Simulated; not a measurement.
# The stack of 2H-WSe2 under 2H-MoSe2, upper layer turned by 180° between two gates

Aim: charge, voltage and capacitance of the stack of 2H-WSe2 under 2H-MoSe2, upper layer turned by 180° in a field-effect set-up.

Main program and level: unnamed code; plane-wave DFT, LDA, built-in PAW.

### 1. The structure

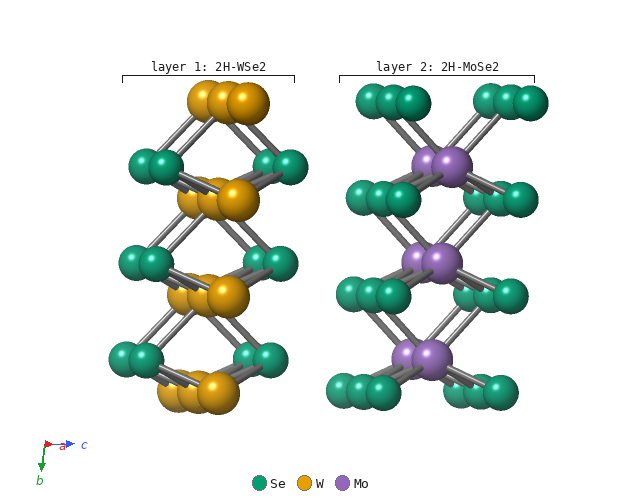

The cell as given, from the side, with the c axis across the page (selenium teal, tungsten orange, molybdenum purple). 2×3×1 cells are drawn. Bonds to atoms that aren't drawn are left out. Some periodic images of atoms are drawn too.

The cell holds 6 atoms: 4 Se, 1 W and 1 Mo. Its edges and angles: a = 3.320 Å, b = 3.320 Å, c = 28.371 Å, α = 90.0°, β = 90.0°, γ = 120.0°. Regions: layer 1: 2H-WSe2, 3 atoms (2 Se and 1 W); layer 2: 2H-MoSe2, 3 atoms (2 Se and 1 Mo). Vacuum lies along c.

### 2. Relaxation

The starting cell is a guess, so the in-plane lattice and the atoms are relaxed first, with the slab cut off from its images along the normal. The program lengthens the vector along the normal by itself, so c and the volume that it reports differ from the typed ones.

The input, input.yaml:

```yaml
crystal:
  lattice:
    - [3.32, 0.0, 0.0]
    - [-1.66, 2.8752043406, 0.0]
    - [0.0, 0.0, 28.3714116075]
  atoms:
    - { symbol: Se, position: [0.3333333333, 0.6666666667, 0.3172207335] }
    - { symbol: W, position: [0.0, 0.0, 0.3831382843] }
    - { symbol: Se, position: [0.3333333333, 0.6666666667, 0.4490558352] }
    - { symbol: Se, position: [0.0, 0.0, 0.5583207545] }
    - { symbol: Mo, position: [0.3333333333, 0.6666666667, 0.6205500105] }
    - { symbol: Se, position: [0.0, 0.0, 0.6827792665] }
  periodic: [true, true, false]
kpoints:
  mp_grid: { grid: [12, 12, 1] }
hamiltonian:
  xc: lda
scf:
  occupations: { method: fermi_dirac, width: 0.05 }
  convergence: { dr2_threshold: 1.0e-09 }
relax:
  f_tol: 0.004
  max_steps: 90
  cell: {}
output:
  write_potential: true
  write_density: true
  volumetric_format: npy
```

Started as:

```console
dft run input.yaml --threads 8 --pin off --max-ram 12288MiB --backend cpu --events-out ev --progress --plain --runs-dir out
```

Numbers of over 12 decimals in the logs are rounded to 6 here.

Log:

```text
Warning: crystal.periodic: the lattice vector that does not repeat stood 0.000° off the slab's normal, 28.371 Å along it as the deck builds it. The run solves the slab on a vector along the normal, 44.543 Å long, with every atom where it was (on the deck's vector they left 18.00 Å outside them, and the widest stretch free of ions among them is 3.10 Å). A fractional position that the run reports is one of the run's ce [...]
Warning: relax.cell: scf.convergence.dr2_threshold = 1e-9 eV is looser than the 1.4458026044e-10 eV advised for a relaxation that steers and ends on the stress (1e-10 eV for each atom of the cell: 6, times the square of relax.cell.stress_2d_tol = 0.05 N/m over 20.4 Å (the atoms' height at the walk's start and 5 Å past either face), 2.454e-2 GPa, over a crystal's default 0.05). What an SCF threshold leaves in a stress goes as its square root, and in the free energy as the threshold itself, and one threshold admits the most on a small cell: [figures from the program's tests cut] Set scf.convergence.dr2_threshold to 1.4458026044e-10 eV or tighter. [rest of the remark cut]
crystal.periodic: the lattice vector that does not repeat stood 0.000° off the slab's normal, 28.371 Å along it as the deck builds it. The run solves the slab on a vector along the normal, 44.543 Å long, with every atom where it was (on the deck's vector they left 18.00 Å outside them, and the widest stretch free of ions among them is 3.10 Å). A fractional position that the run reports is one of the run's cell, which [...]
Engine: dft, aarch64-unknown-linux-gnu
Pseudopotentials: kind: paw
Pseudopotential: Se, paw, valence charge 16, recommended cutoff 420 eV (normal), Se.paw
Pseudopotential: W, paw, valence charge 14, recommended cutoff 420 eV (normal), W.paw
Pseudopotential: Mo, paw, valence charge 14, recommended cutoff 420 eV (normal), Mo.paw
Functional definition: SPW92
  exchange = slater_x
  correlation = pw_c
Crystal: 6 atoms, lattice volume = 425.191 Å³
Basis set: ecut = 420 eV, 8465 PW (Γ)
Bands: 56, of which v1, the nominal top of the filled ones, is band 46 counted from 1 (45 counted from 0)
Symmetry: 6 space group operations
Space group: P3m1 (ITA 156), of the structure as read, at distance tolerance 7.5e-5 Å
k-points: 19 of 144 (time reversal used)
Non-local potential: Se, projectors of the file, l = 0: 2, l = 1: 2, l = 2: 3, l = 3: 1
Non-local potential: W, projectors of the file, l = 0: 3, l = 1: 2, l = 2: 2, l = 3: 1
Non-local potential: Mo, projectors of the file, l = 0: 3, l = 1: 2, l = 2: 2, l = 3: 1
PAW form: soft (Blöchl's): semilocal exchange-correlation on the pseudo side does not see the compensation charge
PAW frozen core: Se, regenerated for the run's functional, and the local potential with it (the file was generated under x = pbe(κ = 0.804, μ = 0.219515), c = pbe(β = 0.066725))
PAW frozen core: W, regenerated for the run's functional, and the local potential with it (the file was generated under x = pbe(κ = 0.804, μ = 0.219515), c = pbe(β = 0.066725))
PAW frozen core: Mo, regenerated for the run's functional, and the local potential with it (the file was generated under x = pbe(κ = 0.804, μ = 0.219515), c = pbe(β = 0.066725))
PAW one-centre angular grid: Se, 590 points (default); XC on 64 Gauss nodes
PAW one-centre angular grid: W, 590 points (default); XC on 64 Gauss nodes
PAW one-centre angular grid: Mo, 590 points (default); XC on 64 Gauss nodes
Initial density: superposition of atomic densities (neutral atoms: chi_scale 0, normalization atom), corrected by the library's trained network
Initial wavefunctions: pseudopotential atomic-orbital guess
Functional: x = slater, c = lda
SCF iter   1: F=—  HF=-36508.489530 eV  |F-HF|=—  |Δ(HF+E_count)|=         —  Δρ=4.24e-3  dr2=2.10e-1  ethr=1.77e-3  ⟨swp⟩=15.0  Hψ=5995  notcnv=0
preconditioner: auto → Resta (q_TF=auto, 2.114 Å⁻¹)  ε∞=2.8  [insulator: Δε(μ)=0.773 eV  Ē_g=7.981 eV  σ=0.050 eV  W_gap=1.00  n_scr=28 (ndim 8)  ℏωp=10.8 eV  f_vac=0.688  D(μ)=0.00/eV (n_scr^D=0)  ε∞_Penn≈2.8  vacuum switching on, ρ_ref=4.6e-3 e/Å³]
SCF iter   2: F=—  HF=-36508.513929 eV  |F-HF|=—  |Δ(HF+E_count)|=   2.44e-2  Δρ=4.35e-3  dr2=5.07e-1  ethr=2.28e-4  ⟨swp⟩=3.7  Hψ=2206  notcnv=0  defer=38  recentre
SCF iter   3: F=—  HF=-36508.477318 eV  |F-HF|=—  |Δ(HF+E_count)|=   3.66e-2  Δρ=2.53e-3  dr2=4.17e-2  ethr=2.28e-4  ⟨swp⟩=2.9  Hψ=1659  notcnv=0  defer=38
SCF iter   4: F=—  HF=-36508.476392 eV  |F-HF|=—  |Δ(HF+E_count)|=   9.26e-4  Δρ=1.00e-3  dr2=2.06e-2  ethr=4.54e-5  ⟨swp⟩=2.3  Hψ=1654  notcnv=0  defer=36
SCF iter   5: F=—  HF=-36508.475187 eV  |F-HF|=—  |Δ(HF+E_count)|=   1.20e-3  Δρ=2.98e-4  dr2=5.35e-4  ethr=2.24e-5  ⟨swp⟩=2.6  Hψ=1305  notcnv=0  defer=36
SCF iter   6: F=—  HF=-36508.475135 eV  |F-HF|=—  |Δ(HF+E_count)|=   5.28e-5  Δρ=1.94e-4  dr2=5.54e-4  ethr=5.81e-7  ⟨swp⟩=3.7  Hψ=2134  notcnv=0  defer=36
SCF iter   7: F=—  HF=-36508.475098 eV  |F-HF|=—  |Δ(HF+E_count)|=   3.69e-5  Δρ=9.86e-5  dr2=6.23e-5  ethr=5.81e-7  ⟨swp⟩=2.4  Hψ=1306  notcnv=0  defer=36
SCF iter   8: F=—  HF=-36508.475105 eV  |F-HF|=—  |Δ(HF+E_count)|=   7.22e-6  Δρ=3.89e-5  dr2=1.26e-5  ethr=6.77e-8  ⟨swp⟩=3.2  Hψ=1754  notcnv=0  defer=36
SCF iter   9: F=—  HF=-36508.475107 eV  |F-HF|=—  |Δ(HF+E_count)|=   2.08e-6  Δρ=2.81e-5  dr2=1.46e-5  ethr=1.37e-8  ⟨swp⟩=3.1  Hψ=1607  notcnv=0  defer=36
SCF iter  10: F=—  HF=-36508.475102 eV  |F-HF|=—  |Δ(HF+E_count)|=   5.00e-6  Δρ=1.10e-5  dr2=2.10e-6  ethr=1.37e-8  ⟨swp⟩=2.1  Hψ=1313  notcnv=0  defer=36
SCF iter  11: F=—  HF=-36508.474896 eV  |F-HF|=—  |Δ(HF+E_count)|=   2.06e-4  Δρ=4.02e-6  dr2=2.84e-7  ethr=2.28e-9  ⟨swp⟩=2.1  Hψ=1402  notcnv=0  defer=36
SCF iter  12: F=—  HF=-36508.474896 eV  |F-HF|=—  |Δ(HF+E_count)|=   6.14e-8  Δρ=8.92e-7  dr2=1.83e-8  ethr=3.08e-10  ⟨swp⟩=2.4  Hψ=1425  notcnv=0  defer=36
SCF iter  13: F=—  HF=-36508.474896 eV  |F-HF|=—  |Δ(HF+E_count)|=   3.81e-9  Δρ=9.21e-7  dr2=1.80e-8  ethr=1.98e-11  ⟨swp⟩=3.4  Hψ=1704  notcnv=0  defer=36
SCF iter  14: F=—  HF=-36508.474896 eV  |F-HF|=—  |Δ(HF+E_count)|=  5.02e-10  Δρ=2.54e-7  dr2=1.56e-9  ethr=1.96e-11  ⟨swp⟩=2.7  Hψ=1323  notcnv=0  defer=36
SCF iter  15: F=—  HF=-36508.474896 eV  |F-HF|=—  |Δ(HF+E_count)|=  7.28e-12  Δρ=2.11e-7  dr2=2.16e-9  ethr=1.09e-12  ⟨swp⟩=12.4  Hψ=7658  notcnv=0
SCF iter  16: F=-36508.474896 eV  HF=-36508.474896 eV  |F-HF|=1.24e-10  |Δ(HF+E_count)|=  2.11e-10  Δρ=1.08e-7  dr2=2.38e-10  ethr=1.09e-12  ⟨swp⟩=8.6  Hψ=6234  notcnv=0
SCF 1 converged in 16 iterations: F = -36508.474896 eV  dr2 = 2.38e-10
[...]
SCF iter  11: F=—  HF=-36509.605327 eV  |F-HF|=—  |Δ(HF+E_count)|=   2.98e-7  Δρ=2.49e-6  dr2=1.18e-7  ethr=3.52e-10  ⟨swp⟩=3.1  Hψ=2216  notcnv=0  defer=35
SCF iter  12: F=—  HF=-36509.605327 eV  |F-HF|=—  |Δ(HF+E_count)|=   8.00e-9  Δρ=7.49e-7  dr2=5.74e-9  ethr=1.28e-10  ⟨swp⟩=3.0  Hψ=2014  notcnv=0  defer=35
SCF iter  13: F=—  HF=-36509.605327 eV  |F-HF|=—  |Δ(HF+E_count)|=   1.70e-9  Δρ=3.43e-7  dr2=2.91e-9  ethr=6.24e-12  ⟨swp⟩=3.9  Hψ=1785  notcnv=0  defer=35
SCF iter  14: F=-36509.605327 eV  HF=-36509.605327 eV  |F-HF|=6.55e-10  |Δ(HF+E_count)|=  7.28e-10  Δρ=1.14e-7  dr2=1.39e-10  ethr=1.09e-12  ⟨swp⟩=11.3  Hψ=8028  notcnv=0
SCF 3 converged in 14 iterations: F = -36509.605327 eV  dr2 = 1.39e-10
relax step   3: F+E_penalty+E_count = -36509.60532700 eV  Δ(F+E_penalty+E_count) = -4.551e-2 eV  max|allowed force component| = 2.268e-1 eV/Å  Δτ_max = 0.1943 Å  P = +3.711 N/m  Ω = 398.629 Å³  energy of the carried Pulay correction = +1.481e-3 eV  fix = [c, alpha, beta]  reactions: c +0.000 N/m  (14 SCF iters, accepted)
[...]
relax step   4: F+E_penalty+E_count = -36509.62628756 eV  Δ(F+E_penalty+E_count) = -2.096e-2 eV  max|allowed force component| = 1.585e-2 eV/Å  Δτ_max = 0.0263 Å  P = -0.290 N/m  Ω = 407.651 Å³  energy of the carried Pulay correction = +9.671e-4 eV  fix = [c, alpha, beta]  reactions: c -0.000 N/m  (12 SCF iters, accepted)
[...]
relax step   5: F+E_penalty+E_count = -36509.62652656 eV  Δ(F+E_penalty+E_count) = -2.390e-4 eV  max|allowed force component| = 1.231e-2 eV/Å  Δτ_max = 0.0085 Å  P = -0.033 N/m  Ω = 406.834 Å³  energy of the carried Pulay correction = +1.013e-3 eV  fix = [c, alpha, beta]  reactions: c -0.000 N/m  (10 SCF iters, accepted)
[...]
relax step   6: F+E_penalty+E_count = -36509.62655057 eV  Δ(F+E_penalty+E_count) = -2.401e-5 eV  max|allowed force component| = 1.501e-3 eV/Å  Δτ_max = 0.0040 Å  P = -0.002 N/m  Ω = 406.807 Å³  energy of the carried Pulay correction = +1.015e-3 eV  fix = [c, alpha, beta]  reactions: c -0.000 N/m  (10 SCF iters, accepted)
Initial wavefunctions: pseudopotential atomic-orbital guess (no wavefunctions were taken with the density)
iter 1 solved again at ethr=3.45e-7 eV; its pass at ethr=3.10e-3 eV (dr2=3.17e-4 eV) is discarded
SCF iter   1: F=—  HF=-36509.625676 eV  |F-HF|=—  |Δ(HF+E_count)|=         —  Δρ=2.75e-5  dr2=4.18e-7  ethr=3.45e-7  ⟨swp⟩=6.6  Hψ=11059  notcnv=0
preconditioner: auto → Resta (q_TF=auto, 2.130 Å⁻¹)  ε∞=2.6  [insulator: Δε(μ)=1.186 eV  Ē_g=8.826 eV  σ=0.050 eV  W_gap=1.00  n_scr=30 (ndim 8)  ℏωp=11.0 eV  f_vac=0.703  D(μ)=0.00/eV (n_scr^D=0)  ε∞_Penn≈2.6  vacuum switching on, ρ_ref=5.6e-3 e/Å³]
SCF iter   2: F=—  HF=-36509.625469 eV  |F-HF|=—  |Δ(HF+E_count)|=   2.07e-4  Δρ=1.47e-5  dr2=1.83e-7  ethr=4.54e-10  ⟨swp⟩=5.5  Hψ=3456  notcnv=0
SCF iter   3: F=—  HF=-36509.625469 eV  |F-HF|=—  |Δ(HF+E_count)|=   5.55e-8  Δρ=5.83e-6  dr2=1.34e-7  ethr=1.99e-10  ⟨swp⟩=3.0  Hψ=2247  notcnv=0
SCF iter   4: F=—  HF=-36509.625469 eV  |F-HF|=—  |Δ(HF+E_count)|=   9.53e-9  Δρ=2.76e-6  dr2=4.47e-8  ethr=1.46e-10  ⟨swp⟩=3.0  Hψ=1635  notcnv=0
SCF iter   5: F=—  HF=-36509.625469 eV  |F-HF|=—  |Δ(HF+E_count)|=   3.38e-9  Δρ=8.26e-7  dr2=5.73e-9  ethr=4.86e-11  ⟨swp⟩=2.9  Hψ=1529  notcnv=0
SCF iter   6: F=-36509.625469 eV  HF=-36509.625469 eV  |F-HF|=5.24e-10  |Δ(HF+E_count)|=  7.13e-10  Δρ=2.91e-7  dr2=2.84e-10  ethr=1.09e-12  ⟨swp⟩=15.7  Hψ=9680  notcnv=0
SCF 7 converged in 6 iterations: F = -36509.625469 eV  dr2 = 2.84e-10
  Residual-converged pass: ⟨swp⟩=1.1  Hψ=1151  notcnv=0  max |occ|·‖R‖ = 7.1e-9 eV (tolerance 1.0e-8 eV)  dr2=2.84e-10  dr2_onsite=2.03e-11  max |Δocc| = 2.5e-17
relax step   7: F+E_penalty+E_count = -36509.62546870 eV  Δ(F+E_penalty+E_count) = +1.082e-3 eV  max|allowed force component| = 1.425e-3 eV/Å  Δτ_max = 0.0000 Å  P = +0.000 N/m  Ω = 406.807 Å³  fix = [c, alpha, beta]  reactions: c +0.000 N/m  stress off target by 3.42e-5 N/m on what of the cell is left free  SCF on the basis re-selected at this cell (its energy is not comparable with the rows above)  (6 SCF iters)
basis re-selected at this cell: Δ(F+E_penalty+E_count) = +1.082e-3 eV, ΔP = +0.002 N/m vs the last step (what re-selecting the basis moved, of the pressure what is left beyond the Pulay correction that the steps carried, after the strain that the cell walked since its last selection, with what the two solves' SCF thresholds leave and, on support functions, any second-order correction that the steps lacked; it is no m [...]
WARN: The output density's exchange-correlation potential varies sharply where the density is thin. Do not read a vacuum level from v_tot or v_xc, or from such a field of the output density. On a cell that repeats whose density bears no net charge and no dipole along the vacuum's axis use v_es (v_loc + v_h of the components); under efield.dipole_correction with no amplitude use v_es + v_field, which holds any externa [...]
SCF converged after 6 iterations
Free energy (F): -36509.625469 eV
Harris-Foulkes:  -36509.625469 eV  (|F-HF|=5.24e-10)
Internal energy: -36509.625468 eV  (E = F + TS)
E sigma→0 (E₀):  -36509.625468 eV
Entropy (-TS):   -0.000001 eV (-0.000 meV/atom)
Fermi energy:    -4.694079 eV
--- Per-component energies (eV) ---
  E_band       = -3298.577450
  E_kinetic    = 1376.865174
  E_local      = -606156.870974  (includes V_loc(G=0)·N_el)
  E_nonlocal   = -2200.494730
  E_hartree    = 301986.979334
  E_xc         = -865.940959
  E_vxc        = -866.889265  (∫ρ·V_xc dr)
  E_paw        = -18707.828141  (= ΣΔE_a)
  E_vpaw       = 574.856675  (= ΣTr[D̂ρ^β])
  E_aug_tail   = -0.002506  (compensation charges beyond the density's cutoff)
  E_ewald      = 288048.041916
  E_core_change = 9.625418  (= ΣΔE_core)
  E_smearing   = -0.000001  (= −TS)
  E_closure    = 0.000000  (closes the sum)
  Σ components = -36509.625469   (vs F -36509.625469, Δ=0.00e0)
--- Forces (eV/Å), atoms counted from 1 ---
  atom   1  Se     0.00000000    -0.00000000     0.00042562
  atom   2  W      0.00000000     0.00000000    -0.00024300
  atom   3  Se     0.00000000    -0.00000000    -0.00007841
  atom   4  Se     0.00000000     0.00000000     0.00158450
  atom   5  Mo     0.00000000     0.00000000     0.00050395
  atom   6  Se    -0.00000000     0.00000000    -0.00123548
  max |Σ_I F_I| component: 9.57e-4 eV/Å
--- 2D stress c σ (N/m, compression-positive) ---
        0.000034       0.000000      -0.000000
        0.000000       0.000034      -0.000000
       -0.000000      -0.000000       0.000000
  P = ½ c Tr σ = 0.0000 N/m
--- Band table (eV; the first three rows and the last of 19) ---
  k-point 0: bands = [... 42 lower, -6.5406, -6.5406, -6.0474, -5.2494, -2.5099, -2.5099, -2.2897, -2.2897, ... 6 higher]
  k-point 1: bands = [... 42 lower, -6.6009, -6.3896, -6.0346, -5.3615, -2.7867, -2.6700, -2.5188, -2.4702, ... 6 higher]
  k-point 2: bands = [... 42 lower, -6.7857, -6.4116, -6.1164, -5.7922, -3.4074, -3.1588, -2.9500, -2.7946, ... 6 higher]
  k-point 18: bands = [... 42 lower, -7.7102, -7.6937, -5.5867, -5.3709, -3.9182, -3.6321, -3.1731, -2.4200, ... 6 higher]
  the weakly bound empty levels are not read free of the cell's end (no_gap_told)
--- Relaxed structure (6 steps of the walk, 6 accepted, 1 SCFs on fresh bases) ---
  F+E_penalty+E_count = -36509.62546870 eV   max|allowed force component| = 1.425e-3 eV/Å   (the final SCF, on the basis selected at the relaxed cell)
  cell:  # Å, volume = 406.8070 Å³
    - [3.247432, 0, 0]
    - [-1.623716, 2.812358, 0]
    - [0, 0, 44.542823]
  atoms:
    - { symbol: Se, position: [0.333333, 0.666667, 0.210647] }
    - { symbol: W, position: [-5.6971715224664166e-18, -3.4728565546262374e-17, 0.248014] }
    - { symbol: Se, position: [0.333333, 0.666667, 0.285469] }
    - { symbol: Se, position: [2.240572415433435e-18, -3.790366312142232e-17, 0.354057] }
    - { symbol: Mo, position: [0.333333, 0.666667, 0.391281] }
    - { symbol: Se, position: [9.278411811805434e-18, -4.0718798879971114e-17, 0.428421] }
```

The job ended after 49 s (8 threads of Arm Neoverse V2, shared host; peak memory 1.4 GiB).

Step by step:

```
step  energy less that of the first step (eV)  largest force component (eV/Å)  volume (Å³)
   1                                   0.0000                          3.0838       425.19
   2                                  -1.0849                          0.4892       416.95
   3                                  -1.1304                          0.2268       398.63
   4                                  -1.1514                          0.0158       407.65
   5                                  -1.1516                          0.0123       406.83
   6                                  -1.1517                          0.0015       406.81
  7*                                  -1.1506                          0.0014       406.81
```

Relaxation steps marked * repeat the geometry before them on a plane-wave basis chosen anew for their cell, so energy and pressure can jump there.

Forces are held to the 6 operations that the run works with; a distortion that breaks them can't arise in this run.

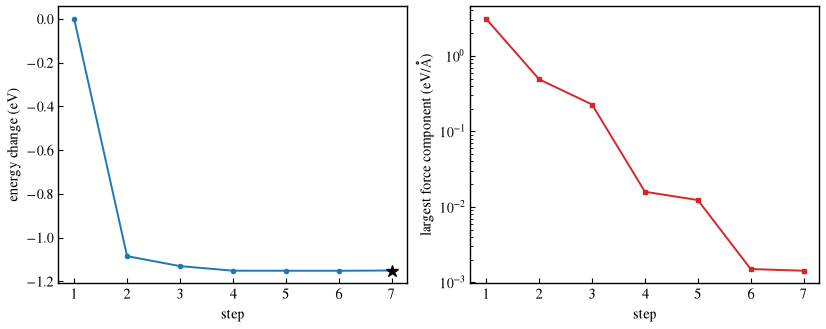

Energy and largest force along the relaxation. Stars mark steps on a basis chosen anew.

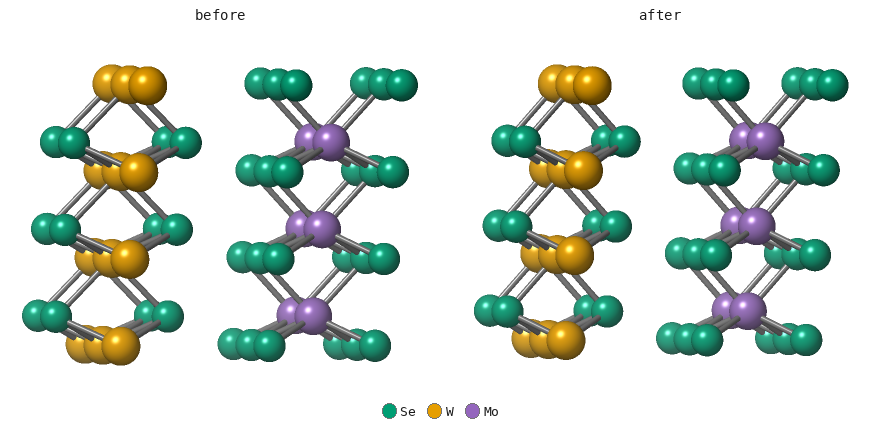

The structure before and after the relaxation, drawn at the same scale. Bonds to atoms that aren't drawn are left out.

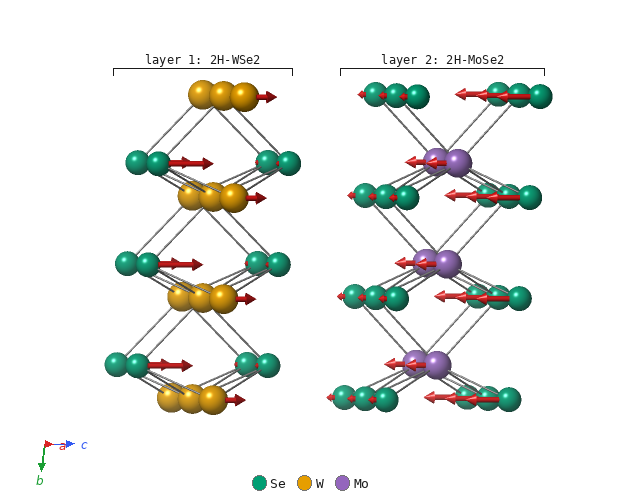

Displacements in the relaxation, exaggerated, measured against the changing cell; the longest in the cell stands for 0.38 Å. Bonds to atoms that aren't drawn are left out. 2×3×1 cells are drawn. Some periodic images of atoms are drawn too.

```
cell as run  before  after  change
      a (Å)   3.320  3.247  -2.2 %
      b (Å)   3.320  3.247  -2.2 %
```

The atoms that moved most (Å, along periodic axes as changes of fractional coordinates times the final cell, across vacuum about the mean position):

```
atom     dx     dy      dz  length
 Se1  0.000  0.000   0.383   0.383
 Se6  0.000  0.000  -0.288   0.288
 Mo5  0.000  0.000  -0.177   0.177
  W2  0.000  0.000   0.177   0.177
 Se4  0.000  0.000  -0.070   0.070
 Se3  0.000  0.000  -0.025   0.025
```

The relaxed structure:

```xyz
6
Lattice="3.2474 0.0000 0.0000 -1.6237 2.8124 0.0000 0.0000 0.0000 44.5428" Properties=species:S:1:pos:R:3
Se    0.0000    1.8749    9.3828
W     0.0000    0.0000   11.0472
Se    0.0000    1.8749   12.7156
Se    0.0000    0.0000   15.7707
Mo    0.0000    1.8749   17.4288
Se    0.0000    0.0000   19.0831
```

The lattice constant a goes from 3.320 to 3.247 Å.

(Continued in part 2 of 3.)

[Logs are printed without paths, hosts, clocks, repeated set-up lines and the standing remarks that a program may print on its own settings, such as how far it seeks lower states.]

[Hosts, paths, dates, database ids (printed as entryN), source tags and the programs' standing remarks are cut or masked in the printed files.]

[Maps of the electrostatic potential energy from the program leave out the sawtooth potential of an applied field or a dipole correction, so their vacuum need not be flat; planar profiles and work functions include it.]
